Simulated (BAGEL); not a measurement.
# C2H4CuF (Cu(C2H4)F): levels of theory compared

We compute a comparison of 5 runs (HF/3-21G, HF/6-31G*, B3LYP/6-31G*, PBE0/6-31G*, RI-MP2/6-31G*) of C2H4CuF (Cu(C2H4)F). 

The calculation is run with BAGEL 1.2.2.

25 further runs of the same task are left out: 6 that didn't finish, 19 set aside as unsound or not needed.

**1. Starting point**

C2H4CuF has 8 atoms, charge 0, and is taken as a singlet. As SMILES, `[F][Cu]1<-[CH2]=[CH2]->1`. The C3–H7 distance was set to 1.942 Å, away from the relaxed value. At this shape a bond of the SMILES string is far longer than usual.

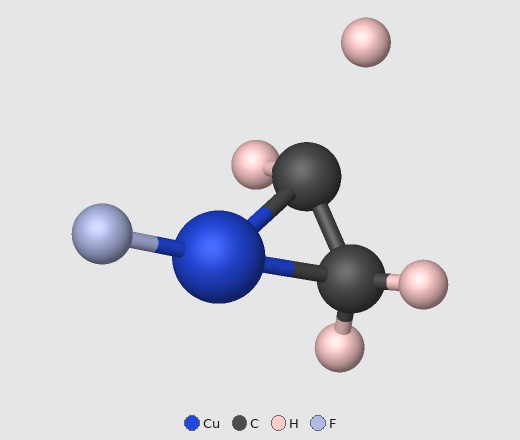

The structure, seen from a chosen angle (copper blue, carbon dark grey, hydrogen pink, fluorine light blue).

**2. A single-point energy at HF/3-21G (density fitting with qzvpp-jkfit) (run 1)**

Input file input.json:

```json
{ "bagel" : [

{
  "title" : "molecule",
  "basis" : "3-21g.json",
  "df_basis" : "qzvpp-jkfit",
  "angstrom" : true,
  "geometry" : [
    { "atom" : "Cu", "xyz" : [   -0.980245,    0.137118,   -1.345817 ] },
    { "atom" : "C", "xyz" : [   -1.260965,    0.542398,    0.534623 ] },
    { "atom" : "C", "xyz" : [   -0.480085,   -0.588902,    0.434313 ] },
    { "atom" : "H", "xyz" : [   -0.803875,    1.493598,    0.783433 ] },
    { "atom" : "H", "xyz" : [   -2.312445,    0.452088,    0.783603 ] },
    { "atom" : "H", "xyz" : [   -0.909575,   -1.573172,    0.542133 ] },
    { "atom" : "H", "xyz" : [    1.449420,   -0.494580,    0.631040 ] },
    { "atom" : "F", "xyz" : [   -0.705325,   -0.261992,   -2.975397 ] }
  ]
},
{
  "title" : "hf"
},
{
  "title" : "print",
  "file" : "orbitals.molden",
  "orbitals" : true
}

]}
```

The basis set 3-21G is read from a file made from the Basis Set Exchange's data (not shown).

Started as:

```console
BAGEL_NUM_THREADS=1 BAGEL input.json > input.out
```

Output:

```text
* using 1 threads per process

  ===============================================================
  ===============================================================

  *** Geometry ***

  { "atom" : "Cu", "xyz" : [     -1.852395,      0.259115,     -2.543226 ] },
  { "atom" : "C", "xyz" : [     -2.382879,      1.024984,      1.010291 ] },
  { "atom" : "C", "xyz" : [     -0.907229,     -1.112863,      0.820733 ] },
  { "atom" : "H", "xyz" : [     -1.519104,      2.822491,      1.480474 ] },
  { "atom" : "H", "xyz" : [     -4.369888,      0.854323,      1.480795 ] },
  { "atom" : "H", "xyz" : [     -1.718848,     -2.972864,      1.024483 ] },
  { "atom" : "H", "xyz" : [      2.739007,     -0.934621,      1.192493 ] },
  { "atom" : "F", "xyz" : [     -1.332871,     -0.495093,     -5.622685 ] },

  Number of auxiliary basis functions:      563

  Since a DF basis is specified, we compute 2- and 3-index integrals:
    o Being stored without compression. Storage requirement is 0.017 GB

  Number of basis functions:       62
  Number of electrons      :       54

    * METHOD: MOLECULE                             0.36

  *** RHF ***

  === Nuclear Repulsion ===
   249.7586786745

      * DIIS with orbital gradients will be used.

  === RHF iteration (3-21g.json) ===
      0      -1806.68843017          0.03855269           0.10
      1      -1801.83828124          0.13811256           0.10
      2      -1807.09100660          0.01194914           0.09
      3      -1807.14625338          0.00425059           0.08
      4      -1807.15551553          0.00167693           0.08
      5      -1807.15904947          0.00075028           0.08
      6      -1807.15996361          0.00044197           0.07
      7      -1807.16027580          0.00024311           0.07
      8      -1807.16043713          0.00012743           0.07
      9      -1807.16046892          0.00004771           0.10
[... 12 lines of this table left out ...]
     22      -1807.16047295          0.00000004           0.09
     23      -1807.16047295          0.00000003           0.07
     24      -1807.16047295          0.00000002           0.07
     25      -1807.16047295          0.00000001           0.07
    * SCF iteration converged.

    * Permanent dipole moment:
           (    0.584164,    -0.486174,    -1.497373) a.u.

    * METHOD: HF                                   2.60

    * METHOD: PRINT                                0.01

  ===============================================================
```

It took 3.6 s on 1 thread of Intel Xeon Platinum 8488C (Sapphire Rapids), shared host; peak memory 0.11 GiB.

**3. A single-point energy at HF/6-31G(d) (density fitting with qzvpp-jkfit, spherical functions) (run 2)**

Input file input.json:

```json
{ "bagel": [

{
  "title": "molecule",
  "basis": "6-31gs.json",
  "df_basis": "qzvpp-jkfit",
  "angstrom": true,
  "geometry": [
    { "atom": "Cu", "xyz": [      -0.980245,       0.137118,      -1.345817 ] },
    { "atom": "C", "xyz": [      -1.260965,       0.542398,       0.534623 ] },
    { "atom": "C", "xyz": [      -0.480085,      -0.588902,       0.434313 ] },
    { "atom": "H", "xyz": [      -0.803875,       1.493598,       0.783433 ] },
    { "atom": "H", "xyz": [      -2.312445,       0.452088,       0.783603 ] },
    { "atom": "H", "xyz": [      -0.909575,      -1.573172,       0.542133 ] },
    { "atom": "H", "xyz": [       1.449420,      -0.494580,       0.631040 ] },
    { "atom": "F", "xyz": [      -0.705325,      -0.261992,      -2.975397 ] }
  ]
},

{
  "title": "hf",
  "charge": 0
},

{
  "title": "print",
  "file": "orbitals.molden",
  "orbitals": true
}

]}
```

The basis set 6-31G* is read from a file made from the Basis Set Exchange's data (not shown).

Started as:

```console
BAGEL_NUM_THREADS=1 BAGEL input.json > input.out
```

Output:

```text
* using 1 threads per process

  ===============================================================
  ===============================================================

  *** Geometry ***

  { "atom" : "Cu", "xyz" : [     -1.852395,      0.259115,     -2.543226 ] },
  { "atom" : "C", "xyz" : [     -2.382879,      1.024984,      1.010291 ] },
  { "atom" : "C", "xyz" : [     -0.907229,     -1.112863,      0.820733 ] },
  { "atom" : "H", "xyz" : [     -1.519104,      2.822491,      1.480474 ] },
  { "atom" : "H", "xyz" : [     -4.369888,      0.854323,      1.480795 ] },
  { "atom" : "H", "xyz" : [     -1.718848,     -2.972864,      1.024483 ] },
  { "atom" : "H", "xyz" : [      2.739007,     -0.934621,      1.192493 ] },
  { "atom" : "F", "xyz" : [     -1.332871,     -0.495093,     -5.622685 ] },

  Number of auxiliary basis functions:      563

  Since a DF basis is specified, we compute 2- and 3-index integrals:
    o Being stored without compression. Storage requirement is 0.032 GB

  Number of basis functions:       84
  Number of electrons      :       54

    * METHOD: MOLECULE                             0.48

  *** RHF ***

  === Nuclear Repulsion ===
   249.7586786745

      * DIIS with orbital gradients will be used.

  === RHF iteration (6-31gs.json) ===
      0      -1815.39168078          0.03284598           0.11
      1      -1810.26691231          0.10945523           0.10
      2      -1815.91031446          0.01002530           0.12
      3      -1815.96302081          0.00333361           0.12
      4      -1815.97241679          0.00116886           0.12
      5      -1815.97433823          0.00047593           0.11
      6      -1815.97486989          0.00025969           0.10
      7      -1815.97506404          0.00011957           0.10
      8      -1815.97510566          0.00007538           0.10
      9      -1815.97512074          0.00003198           0.13
[... 11 lines of this table left out ...]
     21      -1815.97512473          0.00000002           0.12
     22      -1815.97512473          0.00000002           0.10
     23      -1815.97512473          0.00000001           0.12
     24      -1815.97512473          0.00000001           0.10
    * SCF iteration converged.

    * Permanent dipole moment:
           (    0.542275,    -0.438986,    -2.102074) a.u.

    * METHOD: HF                                   2.98

    * METHOD: PRINT                                0.01

  ===============================================================
```

Wall time 3.9 s (1 thread of Intel Xeon Platinum 8488C (Sapphire Rapids), shared host); peak memory 0.14 GiB.

Runs 3 to 4 aren't shown in full; the table further down has their settings and results.

**4. A single-point energy at RI-MP2/6-31G(d) (density fitting with qzvpp-jkfit, spherical functions) (run 5)**

Input file mp2.json:

```json
{ "bagel": [

{
  "title": "molecule",
  "basis": "6-31gs.json",
  "df_basis": "qzvpp-jkfit",
  "angstrom": "true",
  "geometry": [
    { "atom": "Cu", "xyz": [   -0.980245,    0.137118,   -1.345817 ] },
    { "atom": "C", "xyz": [   -1.260965,    0.542398,    0.534623 ] },
    { "atom": "C", "xyz": [   -0.480085,   -0.588902,    0.434313 ] },
    { "atom": "H", "xyz": [   -0.803875,    1.493598,    0.783433 ] },
    { "atom": "H", "xyz": [   -2.312445,    0.452088,    0.783603 ] },
    { "atom": "H", "xyz": [   -0.909575,   -1.573172,    0.542133 ] },
    { "atom": "H", "xyz": [    1.449420,   -0.494580,    0.631040 ] },
    { "atom": "F", "xyz": [   -0.705325,   -0.261992,   -2.975397 ] }
  ]
},
{
  "title": "hf"
},
{
  "title": "mp2",
  "ncore": 8
}

]}
```

The basis set 6-31G* is read from a file made from the Basis Set Exchange's data (not shown).

Started as:

```console
BAGEL_NUM_THREADS=1 BAGEL mp2.json > mp2.out
```

Output:

```text
* using 1 threads per process

  ===============================================================
  ===============================================================

  *** Geometry ***

  { "atom" : "Cu", "xyz" : [     -1.852395,      0.259115,     -2.543226 ] },
  { "atom" : "C", "xyz" : [     -2.382879,      1.024984,      1.010291 ] },
  { "atom" : "C", "xyz" : [     -0.907229,     -1.112863,      0.820733 ] },
[... 4 lines of this table left out ...]
  { "atom" : "F", "xyz" : [     -1.332871,     -0.495093,     -5.622685 ] },

  Number of auxiliary basis functions:      563

  Since a DF basis is specified, we compute 2- and 3-index integrals:
    o Being stored without compression. Storage requirement is 0.032 GB

  Number of basis functions:       84
  Number of electrons      :       54

    * METHOD: MOLECULE                             0.42

  *** RHF ***

  === Nuclear Repulsion ===
   249.7586786745

      * DIIS with orbital gradients will be used.

  === RHF iteration (6-31gs.json) ===
      0      -1815.39168078          0.03284598           0.13
      1      -1810.26691231          0.10945523           0.11
      2      -1815.91031446          0.01002530           0.10
[... 21 lines of this table left out ...]
     24      -1815.97512473          0.00000001           0.12
    * SCF iteration converged.

    * Permanent dipole moment:
           (    0.542275,    -0.438986,    -2.102074) a.u.

    * METHOD: HF                                   2.93

  *** RHF ***

  === Nuclear Repulsion ===
   249.7586786745

      * DIIS with orbital gradients will be used.

  === RHF iteration (6-31gs.json) ===
      0      -1815.97512473          0.00000001           0.12
    * SCF iteration converged.

    * Permanent dipole moment:
           (    0.542275,    -0.438986,    -2.102074) a.u.

  === DF-MP2 calculation ===

    * freezing 8 orbitals
    * 3-index integral transformation done
    * assembly done

      MP2 correlation energy:   -0.8753285408      0.08

      MP2 total energy:       -1816.8504532724

    * METHOD: MP2                                  0.33

  ===============================================================
```

Wall time 4.2 s (1 thread of Intel Xeon Platinum 8488C (Sapphire Rapids), shared host); peak memory 0.14 GiB.

**5. All runs side by side**

```
run                                                                  level  frozen core orbitals   energy (Eh)  dipole moment (D)  HOMO energy (eV)  LUMO energy (eV)  wall time
  1                            HF/3-21G (density fitting with qzvpp-jkfit)                     –  -1807.160473               4.27             -9.62              1.21      3.6 s
  2      HF/6-31G* (density fitting with qzvpp-jkfit, spherical functions)                     –  -1815.975125               5.63            -10.54              0.99      3.9 s
  3   B3LYP/6-31G* (density fitting with qzvpp-jkfit, spherical functions)                     –  -1818.624235               4.19             -6.97             -2.68       22 s
  4    PBE0/6-31G* (density fitting with qzvpp-jkfit, spherical functions)                     –  -1818.134011               4.25             -7.19             -2.42       24 s
  5  RI-MP2/6-31G* (density fitting with qzvpp-jkfit, spherical functions)                     8  -1816.850453                  –                 –                 –      4.2 s
```

**6. Outcome**

| quantity | value |
| --- | --- |
| run 5: total energy | -1816.85045 Eh |
| run 5: correlation energy (8 core orbitals frozen) | -875.3 mEh |

In words: Over runs 1, 2, 3, 4 the dipole moment (its size) runs from 4.19 D (B3LYP/6-31G*) to 5.63 D (HF/6-31G*). Over runs 1, 2, 3, 4 the HOMO–LUMO gap runs from 4.29 eV (B3LYP/6-31G*) to 11.53 eV (HF/6-31G*). Exact exchange widens orbital gaps. Totals of different functionals can't be ranked against each other. In runs 1, 2, 3, 4, 5 a closed-shell determinant meets a far-stretched bond, which it describes badly. All runs together took 58 s, the longest 24 s.
